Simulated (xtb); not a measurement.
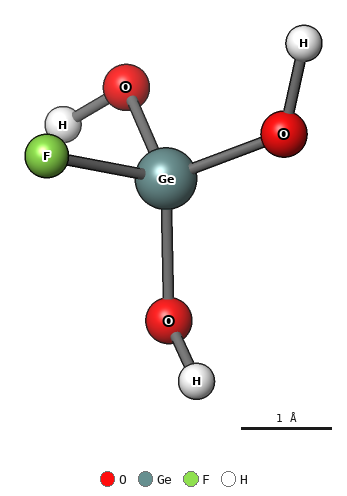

**Figure 1.** The structure as given in the input (ball-and-stick view, seen at a tilt). Sticks mark near contacts. Bond lengths as drawn: F–Ge 1.71 Å, Ge–O 1.58 to 1.81 Å and H–O 0.98 to 1.07 Å.

**Geometry relaxation of GeH3O3F (part 1 of 5)**

System: GeH3O3F, SMILES [OH][Ge]([OH])([OH])[F].
Method: GFN1-xTB (xtb 6.7.1 later snapshot).

## The input (struc.xyz)
```
8

O     -1.209510     0.909240     0.534020
Ge    -0.047280     0.049460    -0.091140
O      1.561140     0.429450     0.647250
O     -0.342420    -1.558940    -0.064570
F      0.186420     0.513560    -1.724030
H     -1.191080     1.971340     0.688980
H      2.243470    -0.226890     0.391760
H     -1.243750    -1.904660    -0.377550
```

## File .CHRG
```
0
```

## File .UHF
```
0
```

Launched with:
```bash
xtb struc.xyz --gfn 1 --ohess extreme > run.log 2> xtb.err
```

## Output
```
* xtb version 6.7.1
   ID    Z sym.   atoms
    1    8 O      1, 3, 4
    2   32 Ge     2
    3    9 F      5
    4    1 H      6-8

           -------------------------------------------------
          |                Calculation Setup                |
           -------------------------------------------------

          program call               : xtb struc.xyz --gfn 1 --ohess extreme
          coordinate file            : struc.xyz
          omp threads                :                     1

           -------------------------------------------------
          |                 G F N 1 - x T B                 |
           -------------------------------------------------

      * Hamiltonian:
        H0-scaling (s, p, d)           1.850000    2.250000    2.000000
        zeta-weighting                 0.000000
      * Dispersion:
        s8                             2.400000
        a1                             0.630000
        a2                             5.000000
        s9                             0.000000
      * Repulsion:
        kExp                           1.500000
        rExp                           1.000000
      * Coulomb:
        alpha                          2.000000
        third order                    atomic
        anisotropic                    false
      * Halogen bond correction:
        rad-scale                      1.300000
        damping                        0.440000

          ...................................................
          :                      SETUP                      :
          :.................................................:
          :  # basis functions                  32          :
          :  # atomic orbitals                  31          :
          :  # shells                           17          :
          :  # electrons                        32          :
          :  # halogen bonds                     0          :
          :  max. iterations                   250          :
          :  Hamiltonian                  GFN1-xTB          :
          :  restarted?                      false          :
          :  GBSA solvation                  false          :
          :  PC potential                    false          :
          :  electronic temp.          300.0000000     K    :
          :  accuracy                    1.0000000          :
          :  -> integral cutoff          0.2500000E+02      :
          :  -> integral neglect         0.1000000E-07      :
          :  -> SCF convergence          0.1000000E-05 Eh   :
          :  -> wf. convergence          0.2000000E-04 e    :
          :  Broyden damping             0.4000000          :
          :  net charge                          0          :
          :  unpaired electrons                  0          :
          ...................................................

 iter      E             dE          RMSdq      gap      omega  full diag
   1    -22.5074584 -0.225075E+02  0.626E+00    8.17       0.0  T
   2    -22.3307307  0.176728E+00  0.477E+00    8.92       1.0  T
   3    -22.2644803  0.662504E-01  0.423E+00    6.95       1.0  T
   4    -22.6240856 -0.359605E+00  0.655E-01    8.16       1.0  T
   5    -22.6343945 -0.103089E-01  0.197E-01    8.01       1.0  T
   6    -22.6345180 -0.123504E-03  0.855E-02    8.03       1.0  T
   7    -22.6345048  0.131480E-04  0.540E-02    8.04       1.0  T
   8    -22.6345690 -0.641737E-04  0.900E-03    8.03       3.9  T
   9    -22.6345707 -0.169745E-05  0.186E-03    8.02      19.0  T
  10    -22.6345708 -0.751900E-07  0.905E-05    8.02     390.5  T
  11    -22.6345708 -0.201833E-09  0.359E-05    8.02     986.0  T

   *** convergence criteria satisfied after 11 iterations ***

         #    Occupation            Energy/Eh            Energy/eV
      -------------------------------------------------------------
         1        2.0000           -0.7981723             -21.7194
       ...           ...                  ...                  ...
        10        2.0000           -0.5447014             -14.8221
        11        2.0000           -0.5342470             -14.5376
        12        2.0000           -0.5266249             -14.3302
        13        2.0000           -0.5086424             -13.8409
        14        2.0000           -0.4943087             -13.4508
        15        2.0000           -0.4924782             -13.4010
        16        2.0000           -0.4871142             -13.2551 (HOMO)
        17                         -0.1922235              -5.2307 (LUMO)
        18                         -0.1775956              -4.8326
        19                         -0.1659453              -4.5156
        20                         -0.1323102              -3.6003
        21                         -0.1286301              -3.5002
       ...                                ...                  ...
        31                          0.4534336              12.3386
      -------------------------------------------------------------
                  HL-Gap            0.2948907 Eh            8.0244 eV
             Fermi-level           -0.3396688 Eh           -9.2429 eV

 SCC (total)                   0 d,  0 h,  0 min,  0.005 sec
 SCC setup                      ...        0 min,  0.000 sec (  1.131%)
 Dispersion                     ...        0 min,  0.000 sec (  0.505%)
 classical contributions        ...        0 min,  0.000 sec (  0.103%)
 integral evaluation            ...        0 min,  0.001 sec ( 23.075%)
 iterations                     ...        0 min,  0.002 sec ( 36.957%)
 molecular gradient             ...        0 min,  0.002 sec ( 35.597%)
 printout                       ...        0 min,  0.000 sec (  2.430%)

         :::::::::::::::::::::::::::::::::::::::::::::::::::::
         ::                     SUMMARY                     ::
         :::::::::::::::::::::::::::::::::::::::::::::::::::::
         :: total energy             -22.551215389424 Eh    ::
         :: gradient norm              0.221985448279 Eh/a0 ::
         :: HOMO-LUMO gap              8.024383199251 eV    ::
         ::.................................................::
         :: SCC energy               -22.634570775335 Eh    ::
         :: -> electrostatic           0.160816151586 Eh    ::
         :: repulsion energy           0.085254924980 Eh    ::
         :: dispersion energy         -0.001899539068 Eh    ::
         :: halogen bond corr.         0.000000000000 Eh    ::
         :: add. restraining           0.000000000000 Eh    ::
         :: total charge               0.000000000000 e     ::
         :::::::::::::::::::::::::::::::::::::::::::::::::::::

      -----------------------------------------------------------
     |                   =====================                   |
     |                        A N C O P T                        |
     |                   =====================                   |
     |               Approximate Normal Coordinate               |
     |                Rational Function Optimizer                |
      -----------------------------------------------------------

          ...................................................
          :                      SETUP                      :
          :.................................................:
          :   optimization level           extreme          :
          :   max. optcycles                   200          :
          :   ANC micro-cycles                  20          :
          :   degrees of freedom                18          :
          :.................................................:
          :   RF solver                   davidson          :
          :   write xtbopt.log                true          :
          :   linear?                        false          :
          :   energy convergence         0.5000000E-07 Eh   :
          :   grad. convergence          0.5000000E-04 Eh/α :
          :   maximum RF displ.          1.0000000          :
          :   Hlow (freq-cutoff)         0.1000000E-01      :
          :   Hmax (freq-cutoff)         5.0000000          :
          :   S6 in model hess.         20.0000000          :
          ...................................................

generating ANC from exact Hessian ...
Using Lindh-Hessian (1995)
 Shifting diagonal of input Hessian by    0.0000000000000000
 Lowest  eigenvalues of input Hessian
    0.000000    0.000000    0.000000    0.000000    0.000000    0.000000
    0.023150    0.026338    0.037169    0.040445    0.051779    0.078679
    0.093532    0.139340    0.186558    0.215281    0.287846    0.564232
 Highest eigenvalues
    0.946503    0.993724    1.167309    1.291670    1.739524    2.148803

........................................................................
.............................. CYCLE    1 ..............................
........................................................................

 iter      E             dE          RMSdq      gap      omega  full diag
   1    -22.6345708 -0.226346E+02  0.465E-06    8.02       0.0  T
   2    -22.6345708  0.923706E-12  0.641E-06    8.02    5515.7  T
   3    -22.6345708 -0.143885E-11  0.138E-06    8.02   25629.2  T
     SCC iter.                  ...        0 min,  0.000 sec
     gradient                   ...        0 min,  0.002 sec
 * total energy  :   -22.5512154 Eh     change       -0.2473755E-10 Eh
   gradient norm :     0.2219854 Eh/α   predicted     0.0000000E+00 (-100.00%)
   displ. norm   :     0.1597951 α      lambda       -0.3187536E-01
   maximum displ.:     0.0829600 α      in ANC's #13, #17, #15, ...

........................................................................
.............................. CYCLE    2 ..............................
........................................................................

 iter      E             dE          RMSdq      gap      omega  full diag
   1    -22.6591801 -0.226592E+02  0.204E-01    8.21       0.0  T
   2    -22.6589397  0.240438E-03  0.196E-01    8.40       1.0  T
   3    -22.6597427 -0.802973E-03  0.700E-02    8.33       1.0  T
   4    -22.6598777 -0.135022E-03  0.461E-02    8.36       1.0  T
   5    -22.6599128 -0.351347E-04  0.684E-03    8.35       5.2  T
   6    -22.6599128 -0.105086E-07  0.892E-04    8.35      39.6  T
   7    -22.6599128 -0.776584E-08  0.305E-04    8.35     116.0  T
   8    -22.6599128 -0.125891E-08  0.252E-05    8.35    1401.0  T
   9    -22.6599128 -0.143849E-10  0.104E-06    8.35   33962.0  T
     SCC iter.                  ...        0 min,  0.001 sec
     gradient                   ...        0 min,  0.002 sec
 * total energy  :   -22.5743050 Eh     change       -0.2308960E-01 Eh
   gradient norm :     0.1011242 Eh/α   predicted    -0.1634464E-01 ( -29.21%)
   displ. norm   :     0.1305898 α      lambda       -0.1142652E-01
   maximum displ.:     0.0717597 α      in ANC's #17, #13, #15, ...

........................................................................
.............................. CYCLE    3 ..............................
........................................................................

 iter      E             dE          RMSdq      gap      omega  full diag
   1    -22.6732924 -0.226733E+02  0.170E-01    8.28       0.0  T
   2    -22.6732395  0.528766E-04  0.151E-01    8.42       1.0  T
   3    -22.6736643 -0.424774E-03  0.669E-02    8.36       1.0  T
   4    -22.6738025 -0.138194E-03  0.358E-02    8.39       1.0  T
   5    -22.6738239 -0.214039E-04  0.509E-03    8.38       6.9  T
   6    -22.6738239 -0.669307E-08  0.581E-04    8.38      60.8  T
   7    -22.6738239 -0.293185E-08  0.219E-04    8.38     161.2  T
   8    -22.6738239 -0.596092E-09  0.171E-05    8.38    2068.7  T
   9    -22.6738239 -0.498801E-11  0.759E-07    8.38   46589.2  T
     SCC iter.                  ...        0 min,  0.001 sec
     gradient                   ...        0 min,  0.002 sec
 * total energy  :   -22.5800541 Eh     change       -0.5749128E-02 Eh
   gradient norm :     0.0452482 Eh/α   predicted    -0.5810687E-02 (   1.07%)
   displ. norm   :     0.0791403 α      lambda       -0.2230759E-02
   maximum displ.:     0.0371632 α      in ANC's #3, #5, #12, ...

........................................................................
.............................. CYCLE    4 ..............................
........................................................................

 iter      E             dE          RMSdq      gap      omega  full diag
   1    -22.6691600 -0.226692E+02  0.722E-02    8.32       0.0  T
   2    -22.6690461  0.113936E-03  0.786E-02    8.36       1.0  T
   3    -22.6692150 -0.168941E-03  0.372E-02    8.34       1.0  T
   4    -22.6692317 -0.166847E-04  0.883E-03    8.34       4.0  T
   5    -22.6692317 -0.225564E-07  0.204E-03    8.34      17.3  T
   6    -22.6692318 -0.315390E-07  0.201E-04    8.34     175.8  T
   7    -22.6692318 -0.774008E-09  0.339E-05    8.34    1042.3  T
   8    -22.6692318 -0.156852E-10  0.101E-06    8.34   34875.5  T
     SCC iter.                  ...        0 min,  0.001 sec
     gradient                   ...        0 min,  0.002 sec
 * total energy  :   -22.5816297 Eh     change       -0.1575605E-02 Eh
   gradient norm :     0.0192080 Eh/α   predicted    -0.1122364E-02 ( -28.77%)
   displ. norm   :     0.0874508 α      lambda       -0.1023650E-02
   maximum displ.:     0.0341942 α      in ANC's #5, #1, #2, ...

........................................................................
.............................. CYCLE    5 ..............................
........................................................................

 iter      E             dE          RMSdq      gap      omega  full diag
   1    -22.6649682 -0.226650E+02  0.769E-02    8.28       0.0  T
   2    -22.6648066  0.161681E-03  0.910E-02    8.33       1.0  T
   3    -22.6650536 -0.247048E-03  0.362E-02    8.30       1.0  T
   4    -22.6650672 -0.136115E-04  0.107E-02    8.30       3.3  T
   5    -22.6650672 -0.169405E-07  0.252E-03    8.30      14.0  T
   6    -22.6650673 -0.640897E-07  0.253E-04    8.30     139.6  T
   7    -22.6650673 -0.118621E-08  0.454E-05    8.30     778.0  T
   8    -22.6650673 -0.236327E-10  0.979E-07    8.30   36113.1  T
     SCC iter.                  ...        0 min,  0.001 sec
     gradient                   ...        0 min,  0.002 sec
 * total energy  :   -22.5821972 Eh     change       -0.5674735E-03 Eh
   gradient norm :     0.0063216 Eh/α   predicted    -0.5157390E-03 (  -9.12%)
   displ. norm   :     0.0337973 α      lambda       -0.1070424E-03
   maximum displ.:     0.0173954 α      in ANC's #8, #1, #7, ...
```

Cost: the xtb run behind this (8 atoms in its input) took 0.26 s (wall time) on one thread of Arm Neoverse V2. The host was shared, so the time is rough.
